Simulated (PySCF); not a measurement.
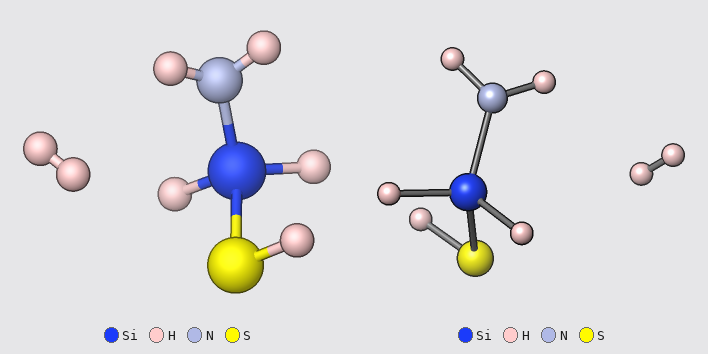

The picture comes from a calculation with PySCF.

Two views of one molecule.

What is the molecular formula?

Answer. H7NSSi, 10 atoms: 7 hydrogen, 1 nitrogen, 1 sulfur and 1 silicon. Judged by distances it falls into 2 fragments: H5NSSi, H2.

Give the symmetry (Schoenflies symbol).

Answer. C1.

How many sets of symmetry-equivalent atoms are there?

Answer. 10: 1 Si, 1 H, 1 H, 1 H, 1 N, 1 H, 1 S, 1 H, 1 H, 1 H.

Time and hardware: the PBE0-D4/def2-TZVP run behind this (10 atoms in its input) took 4.9 min of wall time on 4 threads of Arm Neoverse V2. The host was shared with other jobs, which can slow a run.
